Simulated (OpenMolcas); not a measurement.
Run report: InI₃, excited-state calculation (part 1 of 3)

InI₃, SMILES [I][In]([I])[I], computed with CASPT2/ANO-RCC-VDZ, DKH2 (OpenMolcas 26.06).

The geometry comes from this level: GFN2-xTB.

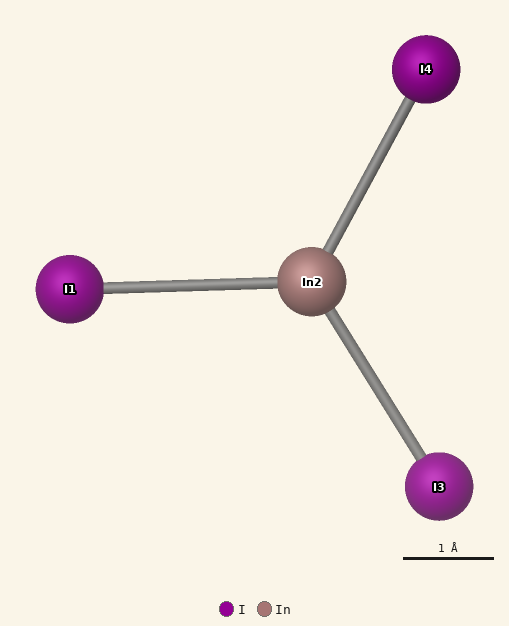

Figure 1. The structure as given in the input (ball-and-stick view, seen on its broad side; atoms are numbered from 1 in the order of the input). Sticks mark near contacts. Bond lengths as drawn: I–In 2.70 Å.

Input:
```
&gateway
 coord
 input.xyz
 basis
 ANO-RCC-VDZ
 group
 NoSym
 ricd

&seward

&rasscf
 fileorb
 $CurrDir/step2.RasOrb
 spin
 1
 nactel
 6 0 0
 inactive
 101
 ras2
 4
 ciroot
 2 2 1
 orblisting
 Nothing
 orbappear
 Compact

&caspt2
 multistate
 all
 imaginary
 0.2
```

File input.xyz:
```
4

I     -0.253180     0.405130     2.659690
In     0.000090     0.000190     0.000040
I      1.275990    -2.198500    -0.916420
I     -1.022900     1.793180    -1.743310
```

Machine: 1 thread of Arm Neoverse N1, 24 GiB of memory available, shared host.

Launch command:
```bash
export MOLCAS_MEM=1860
pymolcas step4.input > step4.log
```

The program's output:
```
--- Start Module: gateway ---

                                              &GATEWAY

                       available to each process: 1.9 GB of memory, 1 thread

++    Symmetry information:
      ---------------------

                    Character Table for C1

                             E
                    a        1  x, y, xy, Rz, z, xz, Ry, yz, Rx, I
--

++    Basis set information:
      ----------------------

      Basis set label: I.ANO-RCC...6S5P2D.

      Electronic valence basis set:
      ------------------
      Associated Effective Charge  53.000000 au
      Associated Actual Charge     53.000000 au
      Nuclear Model: Point charge

      Shell  nPrim  nBasis  Cartesian Spherical Contaminant
         s      22       6        X
         p      19       5        X
         d      13       2                 X

      Basis set label: IN.ANO-RCC...6S5P2D.

      Electronic valence basis set:
      ------------------
      Associated Effective Charge  49.000000 au
      Associated Actual Charge     49.000000 au
      Nuclear Model: Point charge

      Shell  nPrim  nBasis  Cartesian Spherical Contaminant
         s      22       6        X
         p      19       5        X
         d      13       2                 X

      Basis set label: I.ANO-RCC...6S5P2D.

      Electronic valence basis set:
      ------------------
      Associated Effective Charge  53.000000 au
      Associated Actual Charge     53.000000 au
      Nuclear Model: Point charge

      Shell  nPrim  nBasis  Cartesian Spherical Contaminant
         s      22       6        X
         p      19       5        X
         d      13       2                 X
--

++    Molecular structure info:
      -------------------------

                    ************************************************
                    **** Cartesian Coordinates / bohr, angstrom ****
                    ************************************************

     Center  Label                x              y              z                     x              y              z
        1      I1              -0.478441       0.765585       5.026086             -0.253180       0.405130       2.659690
        2      IN2              0.000170       0.000359       0.000076              0.000090       0.000190       0.000040
        3      I3               2.411272      -4.154563      -1.731783              1.275990      -2.198500      -0.916420
        4      I4              -1.933001       3.388619      -3.294378             -1.022900       1.793180      -1.743310

                    ***************************************
                    *    InterNuclear Distances / bohr    *
                    ***************************************

               1 I1            2 IN2           3 I3            4 I4
    1 I1       0.000000
    2 IN2      5.106409        0.000000
    3 I3       8.844607        5.106478        0.000000
    4 I4       8.844556        5.105965        8.843868        0.000000

                    *******************************************
                    *    InterNuclear Distances / angstrom    *
                    *******************************************

               1 I1            2 IN2           3 I3            4 I4
    1 I1       0.000000
    2 IN2      2.702195        0.000000
    3 I3       4.680365        2.702232        0.000000
    4 I4       4.680338        2.701961        4.679973        0.000000
--

            Nuclear Potential Energy           2478.57930743 au

--- Stop Module: gateway /rc=_RC_ALL_IS_WELL_ ---
--- Module gateway spent 21 seconds ---

--- Start Module: seward ---

                                              &SEWARD

                       available to each process: 1.9 GB of memory, 1 thread

               SEWARD will generate:
                  Multipole Moment integrals up to order  2
                  Kinetic Energy integrals
                  Nuclear Attraction integrals (point charge)
                  One-Electron Hamiltonian integrals
                  Velocity integrals
                  Relativistic Douglas-Kroll-Hess integrals:
                    - Parametrization         : EXP
                    - DKH order of Hamiltonian: 2
                    - DKH order of Properties : 0
                         - multipole moment operators
                         - electric potential operators
                         - contact operators
                  Orbital angular momentum around ( -0.0000  -0.0000  -0.0000 )
                  Velocity quadrupole around ( -0.0000  -0.0000  -0.0000 )
                  Atomic mean-field integrals
                  RI decomposed two-electron repulsion integrals stored Cholesky style
                   - acCD auxiliary basis
                   - CD Threshold:   1.00E-04

                   Integrals are discarded if absolute value <: 1.00E-14
                   Integral cutoff threshold is set to       <: 1.00E-16

            Nuclear Potential Energy           2478.57930743 au

      Basis set specifications :
      Symmetry species         a
      Basis functions          124

--- Stop Module: seward /rc=_RC_ALL_IS_WELL_ ---
--- Module seward spent 15 seconds ---

--- Start Module: rasscf ---

                                              &RASSCF

                       available to each process: 1.9 GB of memory, 1 thread

      Header of the ONEINT file:
      --------------------------

      OrdInt status: non-squared

      Cartesian coordinates in angstrom:
      -----------------------------------------------------
      No.  Label        X            Y            Z
      -----------------------------------------------------
       1   I1        -0.25318000   0.40513000   2.65969000
       2   IN2        0.00009000   0.00019000   0.00004000
       3   I3         1.27599000  -2.19850000  -0.91642000
       4   I4        -1.02290000   1.79318000  -1.74331000
      -----------------------------------------------------
      Nuclear repulsion energy = 2478.57930743

++    Wave function specifications:
      -----------------------------

      Number of closed shell electrons         202
      Number of electrons in active shells       6
      Max number of holes in RAS1 space          0
      Max nr of electrons in RAS3 space          0
      Number of inactive orbitals              101
      Number of active orbitals                  4
      Number of secondary orbitals              19
      Spin quantum number                      0.0
      State symmetry                             1
--

++    Orbital specifications:
      -----------------------

      Symmetry species                           1
                                                 a
      Frozen orbitals                            0
      Inactive orbitals                        101
      Active orbitals                            4
      RAS1 orbitals                              0
      RAS2 orbitals                              4
      RAS3 orbitals                              0
      Secondary orbitals                        19
      Deleted orbitals                           0
      Number of basis functions                124
--

++    CI expansion specifications:
      ----------------------------

      Number of CSFs                            10
      Number of spin combinations               10
      Number of determinants                    16
      Number of root(s) required                 2
      Root chosen for geometry opt.              2
      CI roots used                              1     2
      weights                                0.500 0.500
      highest root included in the CI            2
      max. size of the explicit Hamiltonian     10
--

++    Optimization specifications:
      ----------------------------

      RASSCF algorithm: LK RI/DF
      Maximum number of macro iterations       200
      Maximum number of SX iterations          100
      Threshold for RASSCF energy            1.000E-08
      Threshold for max MO rotation          1.000E-01
      Threshold for max BLB element          1.000E-04
      Level shift parameter                  5.000E-01
      Make Quasi-Newton update
--

      The MO-coefficients are taken from the file:
      step2.RasOrb
      Title: RASSCF average (pseudo-natural) orbitals

      Total molecular charge    0.00

      ************************************************************************************************************************
      *                                            Wave function control section                                             *
      ************************************************************************************************************************

                                         RASSCF iterations: Energy and convergence statistics
                                         ----------------------------------------------------

          iter iter root      energy       change     param      element    value   shift minimum  type update hh:mm:ss
 Nr of preliminary CI iterations:   1
      Total energies have been shifted. Add               -27000.00 au
        1   1   74    0  -209.63128632    0.00E+00  -1.09E-01* 105 110 1 -5.57E-02*  0.29   0.00    SX    NO    0:00:03
        2   1   30    0  -209.65975950   -2.85E-02* -7.85E-02  105 110 1 -2.95E-02*  0.30   0.00    SX    NO    0:00:01
        3   1   33    0  -209.66992253   -1.02E-02* -6.53E-02  105 107 1  2.38E-02*  0.31   0.00    SX    NO    0:00:01
        4   1   24    0  -209.67542344   -5.50E-03* -6.22E-02  105 107 1  2.00E-02*  0.31   0.00    SX    NO    0:00:01
        5   1   24    0  -209.67939258   -3.97E-03* -2.32E-01* 105 107 1  1.71E-02*  0.32   2.50    QN   YES    0:00:01
        6   1   23    0  -209.69133835   -1.19E-02* -2.35E-01* 105 107 1  9.00E-03*  0.33   2.38    QN   YES    0:00:01
        7   1   36    0  -209.69823806   -6.90E-03* -6.49E-02  105 112 1 -1.14E-02*  0.33   1.15    QN   YES    0:00:01
        8   1   33    0  -209.69974967   -1.51E-03*  4.55E-02  105 112 1 -9.24E-03*  0.33   1.31    QN   YES    0:00:01
        9   1   28    0  -209.70089294   -1.14E-03* -2.46E-02  105 107 1 -4.90E-03*  0.34   1.04    QN   YES    0:00:01
       10   1   31    0  -209.70120476   -3.12E-04*  5.01E-02  105 107 1 -2.93E-03*  0.33   1.76    QN   YES    0:00:01
       11   1   28    0  -209.70143000   -2.25E-04*  6.53E-02  105 112 1  1.82E-03*  0.34   1.74    QN   YES    0:00:01
       12   1   28    0  -209.70160350   -1.73E-04*  1.04E-01* 105 110 1 -2.17E-03*  0.34   2.09    QN   YES    0:00:01
       13   1   26    0  -209.70180561   -2.02E-04*  1.45E-01* 105 110 1 -2.38E-03*  0.34   2.07    QN   YES    0:00:01
       14   1   23    0  -209.70204526   -2.40E-04*  1.88E-01* 105 107 1  3.84E-03*  0.34   2.07    QN   YES    0:00:01
       15   1   26    0  -209.70234342   -2.98E-04*  2.21E-01* 105 107 1  5.05E-03*  0.34   2.15    QN   YES    0:00:01
       16   1   22    0  -209.70271956   -3.76E-04* -2.52E-01* 105 107 1  5.55E-03*  0.34   2.33    QN   YES    0:00:01
       17   1   25    0  -209.70318157   -4.62E-04* -2.28E-01* 105 107 1  5.20E-03*  0.34   1.85    QN   YES    0:00:01
       18   1   23    0  -209.70365002   -4.68E-04* -1.33E-01* 105 112 1 -4.20E-03*  0.34   1.54    QN   YES    0:00:01
       19   1   21    0  -209.70425029   -6.00E-04*  8.32E-02  105 110 1  4.82E-03*  0.34   1.98    QN   YES    0:00:01
       20   1   22    0  -209.70525260   -1.00E-03*  1.37E-01* 105 110 1  4.11E-03*  0.34   2.23    QN   YES    0:00:01
       21   1   23    0  -209.70682669   -1.57E-03*  2.16E-01* 105 107 1 -8.55E-03*  0.33   2.38    QN   YES    0:00:01
       22   1   25    0  -209.70841515   -1.59E-03*  1.36E-01* 105 107 1 -1.56E-02*  0.33   0.96    QN   YES    0:00:01
       23   1   27    0  -209.70939459   -9.79E-04* -5.66E-02  105 107 1 -1.49E-02*  0.33   1.38    QN   YES    0:00:01
       24   1   23    0  -209.71227127   -2.88E-03* -1.08E-01* 105 107 1 -1.15E-02*  0.33   2.50    QN   YES    0:00:01
       25   1   21    0  -209.71655203   -4.28E-03*  8.70E-02  105 110 1 -9.12E-03*  0.34   1.83    QN   YES    0:00:01
       26   1   20    0  -209.71880908   -2.26E-03* -1.17E-01* 105 110 1 -8.60E-03*  0.34   1.51    QN   YES    0:00:01
       27   1   20    0  -209.71940748   -5.98E-04* -8.93E-02  105 110 1 -5.23E-03*  0.35   0.85    QN   YES    0:00:01
       28   1   18    0  -209.72003500   -6.28E-04*  5.10E-02  105 107 1  3.35E-03*  0.34   0.78    QN   YES    0:00:01
       29   1   16    0  -209.72034358   -3.09E-04* -1.77E-02  105 107 1  1.66E-03*  0.34   1.51    QN   YES    0:00:01
       30   1   16    0  -209.72050305   -1.59E-04*  3.32E-02   95 102 1  9.14E-04*  0.34   1.36    QN   YES    0:00:01
       31   1   15    0  -209.72059865   -9.56E-05*  3.57E-02  105 110 1  1.15E-03*  0.34   1.69    QN   YES    0:00:01
       32   1   15    0  -209.72067430   -7.56E-05*  1.83E-02  105 110 1  9.47E-04*  0.34   1.50    QN   YES    0:00:01
       33   1   14    0  -209.72070153   -2.72E-05*  3.99E-03  104 107 1  4.42E-04*  0.34   1.37    QN   YES    0:00:01
       34   1   13    0  -209.72070830   -6.77E-06*  1.76E-03  105 108 1  2.30E-04*  0.34   1.40    QN   YES    0:00:01
       35   1   12    0  -209.72071022   -1.92E-06*  1.20E-03  105 108 1  1.54E-04*  0.34   1.52    QN   YES    0:00:01
       36   1   10    0  -209.72071094   -7.20E-07*  9.74E-04  103 107 1  7.82E-05   0.34   1.82    LS   YES    0:00:01
       37   1   10    0  -209.72071100   -5.57E-08*  4.03E-04  103 107 1  1.11E-04*  0.34   0.60    QN   YES    0:00:01
       38   1   11    0  -209.72071129   -2.94E-07* -1.64E-03  103 107 1  5.29E-05   0.34   2.12    QN   YES    0:00:01
       39   1    9    0  -209.72071171   -4.22E-07* -2.66E-03  103 107 1 -4.83E-05   0.34   1.74    QN   YES    0:00:01
       40   1   13    0  -209.72071213   -4.17E-07* -8.51E-03  103 107 1 -1.13E-04*  0.34   2.50    QN   YES    0:00:01
       41   1   10    0  -209.72071326   -1.13E-06* -1.80E-02  103 107 1 -2.14E-04*  0.34   2.18    QN   YES    0:00:01
       42   1   14    0  -209.72071549   -2.23E-06* -4.52E-02  104 107 1  3.26E-04*  0.34   2.29    QN   YES    0:00:01
       43   1   14    0  -209.72072117   -5.68E-06* -1.26E-01* 105 108 1 -5.32E-04*  0.34   2.50    QN   YES    0:00:01
       44   1   37    0  -209.72074170   -2.05E-05* -1.10E-01* 105 108 1 -1.07E-03*  0.34   2.50    LS   YES    0:00:01
       45   1   54    0  -209.72076987   -2.82E-05* -1.02E-01* 105 108 1 -1.51E-03*  0.34   2.50    LS   YES    0:00:01
       46   1   53    0  -209.72080791   -3.80E-05* -1.62E-01* 105 108 1 -1.90E-03*  0.34   2.50    QN   YES    0:00:01
       47   1   29    0  -209.72075159    5.63E-05* -1.04E-01* 105 108 1 -1.22E-03*  0.34  -0.50    LS   YES    0:00:01
       48   1   29    0  -209.72078399   -3.24E-05* -9.85E-02  105 108 1 -1.66E-03*  0.34   2.50    LS   YES    0:00:01
       49   1   53    0  -209.72082430   -4.03E-05* -1.71E-01* 105 108 1 -2.05E-03*  0.34   2.50    QN   YES    0:00:01
       50   1   49    0  -209.72074049    8.38E-05* -1.08E-01* 104 107 1  1.51E-03*  0.34  -0.50    LS   YES    0:00:01
       51   1   54    0  -209.72078775   -4.73E-05* -1.00E-01* 105 108 1 -1.82E-03*  0.34   2.50    LS   YES    0:00:01
       52   1   52    0  -209.72084470   -5.69E-05* -2.31E-01* 105 108 1 -2.18E-03*  0.33   2.50    QN   YES    0:00:01
       53   1   45    0  -209.72069579    1.49E-04* -8.50E-02  105 108 1 -3.27E-03*  0.33   0.25    LS   YES    0:00:01
       54   1   44    0  -209.72082103   -1.25E-04*  1.19E-02  105 108 1 -2.85E-03*  0.33   1.79    SX   YES    0:00:01
       55   1   42    0  -209.72097724   -1.56E-04*  1.66E-02  105 108 1 -2.23E-03*  0.33   2.50    LS   YES    0:00:01
       56   1   39    0  -209.72111028   -1.33E-04*  1.96E-02  105 108 1 -1.35E-03*  0.33   1.80    QN   YES    0:00:01
       57   1   43    0  -209.72120016   -8.99E-05*  2.15E-02  104 107 1 -1.05E-03*  0.33   1.40    QN   YES    0:00:01
       58   1   37    0  -209.72122964   -2.95E-05*  2.17E-02  104 107 1 -1.13E-03*  0.33   1.27    QN   YES    0:00:01
       59   1   41    0  -209.72124891   -1.93E-05*  7.13E-03  105 108 1  1.02E-03*  0.33   0.81    QN   YES    0:00:01
       60   1   41    0  -209.72126478   -1.59E-05*  5.35E-03  105 108 1  6.93E-04*  0.33   1.74    QN   YES    0:00:01
       61   1   40    0  -209.72127398   -9.21E-06*  3.37E-03   96 105 1  3.33E-04*  0.33   1.48    QN   YES    0:00:01
       62   1   39    0  -209.72127895   -4.97E-06*  5.61E-03   96 105 1  2.93E-04*  0.33   2.08    QN   YES    0:00:01
       63   1   33    0  -209.72128521   -6.26E-06* -7.23E-03   96 107 1  2.34E-04*  0.33   1.81    QN   YES    0:00:01
       64   1   34    0  -209.72129118   -5.97E-06* -1.05E-02   95 108 1  3.56E-04*  0.33   1.99    QN   YES    0:00:01
       65   1   34    0  -209.72129872   -7.54E-06* -1.40E-02   95 108 1  4.40E-04*  0.33   1.91    QN   YES    0:00:01
       66   1   30    0  -209.72130750   -8.78E-06* -1.45E-02  104 107 1 -4.38E-04*  0.33   1.85    QN   YES    0:00:01
       67   1   34    0  -209.72131592   -8.42E-06* -9.96E-03  104 107 1 -4.46E-04*  0.33   1.70    QN   YES    0:00:01
       68   1   33    0  -209.72132115   -5.23E-06*  4.03E-03  104 107 1 -2.43E-04*  0.33   1.50    QN   YES    0:00:01
       69   1   32    0  -209.72132321   -2.07E-06* -2.81E-03   95 108 1 -1.36E-04*  0.33   1.56    QN   YES    0:00:01
       70   1   32    0  -209.72132435   -1.14E-06* -4.95E-03  104 107 1  1.20E-04*  0.33   2.04    QN   YES    0:00:01
       71   1   33    0  -209.72132581   -1.46E-06* -1.04E-02  104 107 1  2.37E-04*  0.33   2.42    QN   YES    0:00:01
       72   1   34    0  -209.72132812   -2.31E-06* -1.75E-02  104 107 1  3.10E-04*  0.33   2.00    QN   YES    0:00:01
       73   1   34    0  -209.72133131   -3.19E-06*  2.09E-02  100 106 1 -3.37E-04*  0.33   1.99    QN   YES    0:00:01
       74   1   34    0  -209.72133454   -3.23E-06*  1.56E-02  101 108 1  3.35E-04*  0.33   1.77    QN   YES    0:00:01
       75   1   29    0  -209.72133674   -2.21E-06* -7.39E-03  101 108 1  1.93E-04*  0.33   1.57    QN   YES    0:00:01
```

Cost: the OpenMolcas run behind this (4 atoms in its input) took 3.9 min of wall time on one thread of Arm Neoverse N1. The machine was shared, so the time is rough.
